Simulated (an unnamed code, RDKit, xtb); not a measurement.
# AlSiH3SeF: a search for the lowest isomer, part 2 of 2

Task: start from the formula AlSiH3SeF (odd number of electrons), draw up candidate structures, narrow them down in stages, and characterise the one that lies lowest at 298.15 K.

xtb, the unnamed code and PySCF; isolated molecules.

## 10. c372a at MP2/def2-TZVPP

input.yaml

```yaml
crystal:
  periodic: [false, false, false]
  atoms:
    - symbol: Al
      position_ang: [-2.867312, -3.271834, -0.073458]
    - symbol: F
      position_ang: [-1.636983, -2.913715, -1.145026]
    - symbol: Se
      position_ang: [-2.755573, -2.157135, 2.001343]
    - symbol: Si
      position_ang: [-0.811792, -0.991026, 1.512295]
    - symbol: H
      position_ang: [-0.998213, -0.092186, 0.347472]
    - symbol: H
      position_ang: [0.322171, -1.911913, 1.256142]
    - symbol: H
      position_ang: [-0.527627, -0.179985, 2.723621]
basis:
  gaussian:
    orbitals: def2-TZVPP
magnetization:
  spin_polarized: true
  initial_magnetization: 1
correlation:
  method: mp2
  frozen_orbitals: {H: 0, Se: 9, Si: 5, Al: 5, F: 1}
```

Command:

```sh
$ dft run input.yaml --threads 2 --pin off --max-ram 4350MiB --events-out events.jsonl --progress --plain --runs-dir runs
```

The program printed, cut to the lines that bear on the results:

```text
Warning: RAYON_NUM_THREADS=2 ignored (pool sized by the plan → 2); use --threads N
Functional definition: HF
  name "HF"
[...]
1262 factors; integrals over basis functions are off by at most 7.4e-4 eV
[...]
mean field -82506.74178430 eV, -3032.0668354948 hartree, gradient 9.0e-6 eV, S^2 0.755724; 0 other end points of the search recorded, 0 dependent functions left out
20 core orbitals not correlated: weight in the atoms' cores, before any rotation towards them, 1.000 or more for the frozen orbitals, at most 0.000 for the correlated occupied ones
reference -82506.74178430 eV, -3032.0668354948 hartree; 17, 16 occupied and 168, 169 virtual orbitals, 1262 factors
second order -19.03322084 eV of doubles, -0.00000000 eV of singles
Total energy: -82525.77500514 eV, -3032.7662934596 hartree
```

It took 6.9 s on 2 threads of Arm Neoverse V2, shared host; peak memory 0.61 GiB.

## 11. c892a at CCSD(T)/def2-SVP

input.yaml

```yaml
crystal:
  periodic: [false, false, false]
  atoms:
    - {symbol: Al, position_ang: [-3.800000, -0.119031, 0.470002]}
    - {symbol: F, position_ang: [-2.496925, 0.062855, -0.542315]}
    - {symbol: Se, position_ang: [-3.402779, -0.921860, 2.609326]}
    - {symbol: Si, position_ang: [-1.108722, -1.133282, 2.423101]}
    - {symbol: H, position_ang: [-5.239965, 0.251556, -0.045096]}
    - {symbol: H, position_ang: [-0.633332, -1.544116, 3.777100]}
    - {symbol: H, position_ang: [-0.467323, 0.161959, 2.049860]}
basis:
  gaussian: {orbitals: def2-SVP}
magnetization: {spin_polarized: true, initial_magnetization: 1}
correlation: {method: ccsd_t, frozen_orbitals: {H: 0, Se: 9, Si: 5, Al: 5, F: 1}}
scf: {omitted_lower_state_checks: [cluster_reference]}
```

Command:

```sh
$ dft run input.yaml --threads 2 --pin off --max-ram 4350MiB --events-out events.jsonl --progress --plain --runs-dir runs
```

The program printed, cut to the lines that bear on the results:

```text
Warning: RAYON_NUM_THREADS=2 ignored (pool sized by the plan → 2); use --threads N
Functional definition: HF
  name "HF"
[...]
917 factors; integrals over basis functions are off by at most 9.6e-4 eV
[...]
mean field -82489.68254251 eV, -3031.4399199221 hartree, gradient 1.6e-6 eV, S^2 0.754646; 0 other end points of the search recorded, 0 dependent functions left out
20 core orbitals not correlated: weight in the atoms' cores, before any rotation towards them, 1.000 or more for the frozen orbitals, at most 0.000 for the correlated occupied ones
reference -82489.68254251 eV, -3031.4399199221 hartree; 17, 16 occupied and 60, 61 virtual orbitals, 917 factors
second order -15.26604788 eV of doubles, -0.00000000 eV of singles
cycle   1  -15.55587031 eV  change   -2.9e-1 eV  update   9.7e-2
[...]
cycle  11  -16.06869054 eV  change   -1.1e-5 eV  update   1.8e-5
perturbative correction -0.37087213 eV, -0.0136292994 hartree
Total energy: -82506.12210518 eV, -3032.0440627073 hartree
Checks for a lower state left out: cluster_reference
```

Run time: 21 s. Hardware: 2 threads of Arm Neoverse V2, shared host; peak memory 0.65 GiB.

## 12. The ranking

Energies in kcal/mol from c372a; G adds the thermal terms to the CCSD(T)/def2-SVP + MP2/def2-TZVPP - MP2/def2-SVP energy. The columns left of the relaxed level are at the tight-binding geometries.

| label | SMILES | spin | GFN2-xTB | HF/STO-3G | r2SCAN-D4/def2-SVP | B3LYP/6-31G* | HF/def2-SVP | MP2/def2-SVP | CCSD(T)/def2-SVP + MP2/def2-TZVPP - MP2/def2-SVP | G | share at equilibrium | T1 |
| --- | --- | --- | --- | --- | --- | --- | --- | --- | --- | --- | --- | --- |
| c372a | [F][Al][Se][SiH3] | doublet | 0.0 | 0.0 | 0.0 | 0.0 | 0.0 | 0.0 | 0.0 | 0.0 | 99.9 % | 0.013 |
| c728a | [F][AlH][Se][SiH2] | doublet | -4.1 | 0.5 | 6.5 | 7.6 | 6.8 | 7.1 | 7.2 | 4.7 | < 0.1 % | 0.013 |
| c892a | [F][AlH][Se][SiH2] | doublet | -3.8 | 1.4 | 6.9 | 6.9 | 5.9 | 6.6 | 7.1 | 5.0 | < 0.1 % | 0.013 |
| c419a | [F][Al]([SiH3])[Se] | doublet | -0.3 | -4.9 | 12.2 | 7.0 | 3.8 | 11.2 | 10.5 | 9.2 | < 0.1 % | 0.012 |

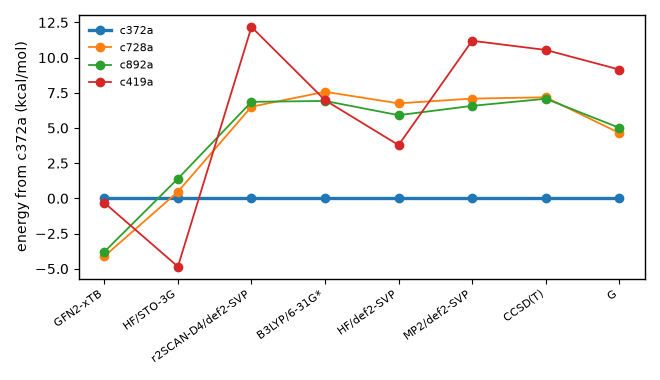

The finalists at each level, measured from c372a.

Lowest found: c372a, `[F][Al][Se][SiH3]`, a doublet of point group Cs. Bond lengths: Al1–F2 1.670 Å, Al1–Se3 2.358 Å, Se3–Si4 2.319 Å, Si4–H5 1.483 Å, Si4–H6 1.483 Å, Si4–H7 1.485 Å. Angles: F2–Al1–Se3 115.4°, Al1–Se3–Si4 95.3°, Se3–Si4–H5 111.4°, Se3–Si4–H6 111.4°, Se3–Si4–H7 105.2°, H5–Si4–H6 109.7°, H5–Si4–H7 109.5°, H6–Si4–H7 109.5°.

```xyz
7

Al   -2.8673   -3.2718   -0.0735
F    -1.6370   -2.9137   -1.1450
Se   -2.7556   -2.1571    2.0013
Si   -0.8118   -0.9910    1.5123
H    -0.9982   -0.0922    0.3475
H     0.3222   -1.9119    1.2561
H    -0.5276   -0.1800    2.7236
```

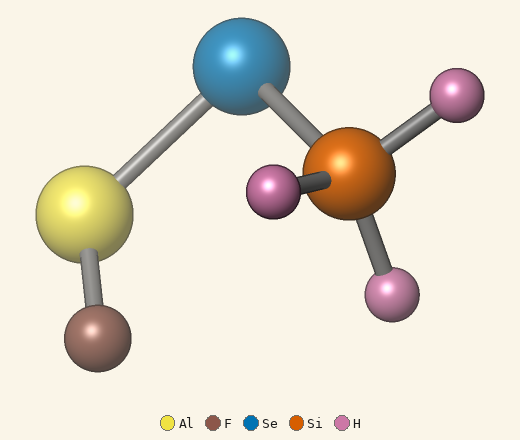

The lowest structure found, seen from a chosen angle (aluminium yellow, fluorine brown, selenium blue, silicon orange, hydrogen pink).

## 13. Density, orbitals and dipole (PBE0/def2-TZVPD)

input.yaml

```yaml
basis:
  gaussian:
    orbitals: def2-TZVPD
crystal:
  periodic: [false, false, false]
  atoms:
    - {symbol: Al, position_ang: [-2.867312, -3.271834, -0.073458]}
    - {symbol: F, position_ang: [-1.636983, -2.913715, -1.145026]}
    - {symbol: Se, position_ang: [-2.755573, -2.157135, 2.001343]}
    - {symbol: Si, position_ang: [-0.811792, -0.991026, 1.512295]}
    - {symbol: H, position_ang: [-0.998213, -0.092186, 0.347472]}
    - {symbol: H, position_ang: [0.322171, -1.911913, 1.256142]}
    - {symbol: H, position_ang: [-0.527627, -0.179985, 2.723621]}
magnetization:
  spin_polarized: true
  initial_magnetization: 1
hamiltonian:
  xc: {name: PBE0}
output: {forces: true, orbitals: {seedname: orbitals}}
```

Command:

```sh
$ dft run input.yaml --threads 2 --pin off --max-ram 4350MiB --events-out events.jsonl --progress --plain --runs-dir runs
```

The program printed, cut to the lines that bear on the results:

```text
Warning: RAYON_NUM_THREADS=2 ignored (pool sized by the plan → 2); use --threads N
Functional definition: PBE0
  name "PBE0"
[...]
1393 factors; their error is unknown
[...]
mean field -82577.65779487 eV, -3034.6729508147 hartree, gradient 3.2e-5 eV, S^2 0.752949; 0 other end points of the search recorded, 0 dependent functions left out
[...]
reference -82577.65783519 eV, -3034.6729522965 hartree; 37, 36 occupied and 173, 174 virtual orbitals, 1393 factors
[...]
Atom 2 at    -2.755573    -2.157135     2.001343 Å, force     0.214505     0.028270    -0.255451 eV/Å
Atom 3 at    -0.811792    -0.991026     1.512295 Å, force    -0.162139    -0.108309     0.018669 eV/Å
Atom 4 at    -0.998213    -0.092186     0.347472 Å, force    -0.033388    -0.024094     0.016651 eV/Å
Atom 5 at     0.322171    -1.911913     1.256142 Å, force    -0.040294    -0.014868     0.012042 eV/Å
Atom 6 at    -0.527627    -0.179985     2.723621 Å, force    -0.037776    -0.029582    -0.004263 eV/Å
Dipole moment:    -0.133071    -0.085636     0.021692 e Å
```

Wall time 15 s (2 threads of Arm Neoverse V2, shared host); peak memory 0.86 GiB.

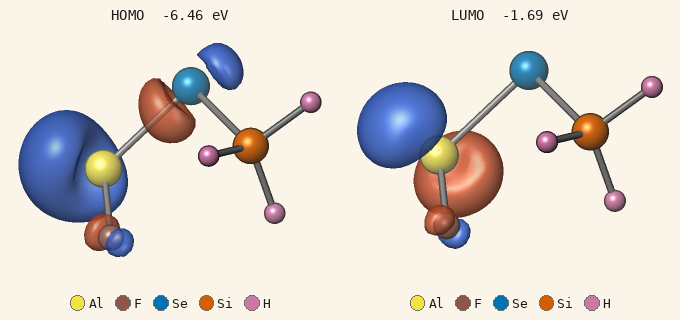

Frontier orbitals of this run (spin up), surfaces at ±0.2 Å^-3/2.

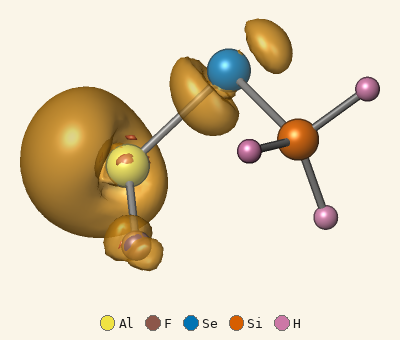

Spin density, surfaces at ±0.03 e/Å³.

## 14. Frequencies after a tight-binding relaxation (GFN2-xTB)

start.xyz

```xyz
7
c372a
Al    -2.867312    -3.271834    -0.073458
F     -1.636983    -2.913715    -1.145026
Se    -2.755573    -2.157135     2.001343
Si    -0.811792    -0.991026     1.512295
H     -0.998213    -0.092186     0.347472
H      0.322171    -1.911913     1.256142
H     -0.527627    -0.179985     2.723621
```

Command:

```sh
$ xtb start.xyz --gfn 2 --ohess tight --uhf 1
```

The program printed, cut to the lines that bear on the results:

```text
[...]
         ::                     SUMMARY                     ::
         :::::::::::::::::::::::::::::::::::::::::::::::::::::
         :: total energy             -12.335685007349 Eh    ::
         :: gradient norm              0.000085527092 Eh/a0 ::
         :: HOMO-LUMO gap              2.763715976236 eV    ::
         ::.................................................::
         :: SCC energy               -12.386472137928 Eh    ::
         :: -> isotropic ES            0.044476374809 Eh    ::
         :: -> anisotropic ES          0.002143521358 Eh    ::
         :: -> anisotropic XC          0.000165659233 Eh    ::
         :: -> dispersion             -0.005222626479 Eh    ::
         :: repulsion energy           0.050787130579 Eh    ::
         :: add. restraining           0.000000000000 Eh    ::
         :: total charge              -0.000000000000 e     ::
         :::::::::::::::::::::::::::::::::::::::::::::::::::::
[...]
          | TOTAL ENERGY              -12.335685007349 Eh   |
          | TOTAL ENTHALPY            -12.300127068846 Eh   |
          | TOTAL FREE ENERGY         -12.343004695049 Eh   |
          | GRADIENT NORM               0.000085532921 Eh/α |
[...]
```

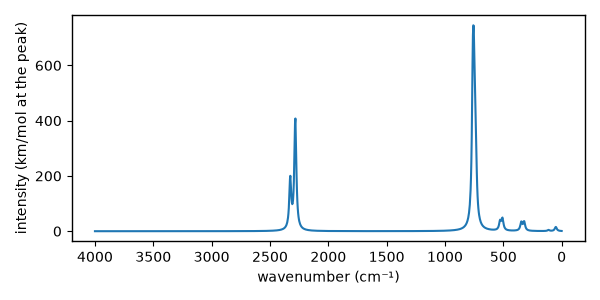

Harmonic infrared spectrum, unscaled, lines broadened by 10 cm⁻¹.

## 15. The cation at the same geometry (PBE0/def2-TZVPD)

Changes to input.yaml since step 13:

```diff
@@ -1,4 +1 @@
-basis:
-  gaussian:
-    orbitals: def2-TZVPD
 crystal:
@@ -13,7 +10,5 @@
     - {symbol: H, position_ang: [-0.527627, -0.179985, 2.723621]}
-magnetization:
-  spin_polarized: true
-  initial_magnetization: 1
-hamiltonian:
-  xc: {name: PBE0}
-output: {forces: true, orbitals: {seedname: orbitals}}
+basis:
+  gaussian: {orbitals: def2-TZVPD}
+total_charge: 1
+hamiltonian: {xc: {name: PBE0}}
```

Command:

```sh
$ dft run input.yaml --threads 2 --pin off --max-ram 4350MiB --events-out events.jsonl --progress --plain --runs-dir runs
```

The program printed, cut to the lines that bear on the results:

```text
Warning: RAYON_NUM_THREADS=2 ignored (pool sized by the plan → 2); use --threads N
Functional definition: PBE0
  name "PBE0"
[...]
1393 factors; their error is unknown
[...]
mean field -82569.23828216 eV, -3034.3635394294 hartree, gradient 2.5e-5 eV, S^2 0.000000; 0 other end points of the search recorded, 0 dependent functions left out
reference -82569.23831949 eV, -3034.3635408014 hartree; 36, 36 occupied and 174, 174 virtual orbitals, 1393 factors
Total energy: -82569.23831949 eV, -3034.3635408014 hartree
```

Wall time 6 s (2 threads of Arm Neoverse V2, shared host).

Difference from the parent: 8.42 eV. Only this spin of the product was run; a higher spin can lie lower.

## 16. The anion at the same geometry (PBE0/def2-TZVPD)

Changes to input.yaml since step 15:

```diff
@@ -11,4 +11,11 @@
 basis:
-  gaussian: {orbitals: def2-TZVPD}
-total_charge: 1
-hamiltonian: {xc: {name: PBE0}}
+  gaussian:
+    orbitals: def2-TZVPD
+total_charge: -1
+magnetization:
+  spin_polarized: false
+  initial_magnetization: 0
+hamiltonian:
+  xc: {name: PBE0}
+scf:
+  lower_state_search: off
```

Command:

```sh
$ dft run input.yaml --threads 2 --pin off --max-ram 4350MiB --events-out events.jsonl --progress --plain --runs-dir runs
```

The program printed, cut to the lines that bear on the results:

```text
Warning: RAYON_NUM_THREADS=2 ignored (pool sized by the plan → 2); use --threads N
Functional definition: PBE0
  name "PBE0"
[...]
1393 factors; their error is unknown
[...]
mean field -82579.36869095 eV, -3034.7358250860 hartree, gradient 6.0e-6 eV, S^2 0.000000; 0 other end points of the search recorded, 0 dependent functions left out
reference -82579.36873249 eV, -3034.7358266124 hartree; 37, 37 occupied and 173, 173 virtual orbitals, 1393 factors
Total energy: -82579.36873249 eV, -3034.7358266124 hartree
Checks for a lower state left out: stability, starts, cluster_reference, orbital_swaps, neighbouring_geometries, increment
```

Wall time 3.6 s (2 threads of Arm Neoverse V2, shared host).

Parent less the species with the added electron: 1.71 eV.

## 17. The quartet at the same geometry (PBE0/def2-TZVPD)

Changes to input.yaml since step 16:

```diff
@@ -13,9 +13,6 @@
     orbitals: def2-TZVPD
-total_charge: -1
 magnetization:
-  spin_polarized: false
-  initial_magnetization: 0
+  spin_polarized: true
+  initial_magnetization: 3
 hamiltonian:
   xc: {name: PBE0}
-scf:
-  lower_state_search: off
```

Command:

```sh
$ dft run input.yaml --threads 2 --pin off --max-ram 4350MiB --events-out events.jsonl --progress --plain --runs-dir runs
```

The program printed, cut to the lines that bear on the results:

```text
Warning: RAYON_NUM_THREADS=2 ignored (pool sized by the plan → 2); use --threads N
Functional definition: PBE0
  name "PBE0"
[...]
1393 factors; their error is unknown
[...]
mean field -82573.38763962 eV, -3034.5160255035 hartree, gradient 7.3e-6 eV, S^2 3.755435; 5 other end points of the search recorded, 0 dependent functions left out
reference -82573.38768550 eV, -3034.5160271897 hartree; 38, 35 occupied and 172, 175 virtual orbitals, 1393 factors
Total energy: -82573.38768550 eV, -3034.5160271897 hartree
```

Wall time 26 s (2 threads of Arm Neoverse V2, shared host); peak memory 0.87 GiB.

It lies 4.27 eV above the doublet.

## 18. Outcome

What follows sums up all 2 parts.

| quantity | value |
| --- | --- |
| lowest structure found | [F][Al][Se][SiH3], doublet, Cs |
| next finalist | [F][AlH][Se][SiH2], doublet, 4.7 kcal/mol higher in G |
| share at equilibrium, among the finalists | 99.9 % |
| funnel | 90 starts, 61 minima at GFN2-xTB, 17 screening runs, 6 relaxed, 4 ranked |
| harmonic wavenumbers, lowest and highest (B3LYP/6-31G*) | 79 and 2279 cm⁻¹ |
| rotational constants, same geometry | 0.1102, 0.0669, 0.04225 cm⁻¹ |
| dipole moment (PBE0/def2-TZVPD) | 0.77 D |
| HOMO energy (highest over α and β) (PBE0/def2-TZVPD) | -6.46 eV |
| LUMO energy (lowest over α and β) (PBE0/def2-TZVPD) | -3.24 eV |
| vertical ionisation energy (to the singlet cation) | 8.42 eV |
| vertical electron affinity | 1.71 eV |
| vertical quartet less doublet | +4.27 eV |

The lowest structure found is `[F][Al][Se][SiH3]`. The margin of 4.7 kcal/mol over the next finalist is beyond the usual error of the last level; it says nothing of structures that weren't ranked. r2SCAN-D4/def2-SVP, B3LYP/6-31G*, HF/def2-SVP and MP2/def2-SVP already put its bonding pattern lowest among the structures in one piece; GFN2-xTB favours the doublet [F][AlH]1[SiH2][Se]1 ‡ (c048a, not a finalist); HF/STO-3G favours the doublet [F][Al]([SiH3])[Se]. 17 minima inside the window were never screened. Lowest found is not proven lowest: the search is finite, and each finalist counts with one conformer. Patterns outside the rules of the enumeration were met only by chance.

‡ marks the bonded skeleton alone, with all bonds drawn single: no Lewis structure was assigned that passes a check against the bond lengths.
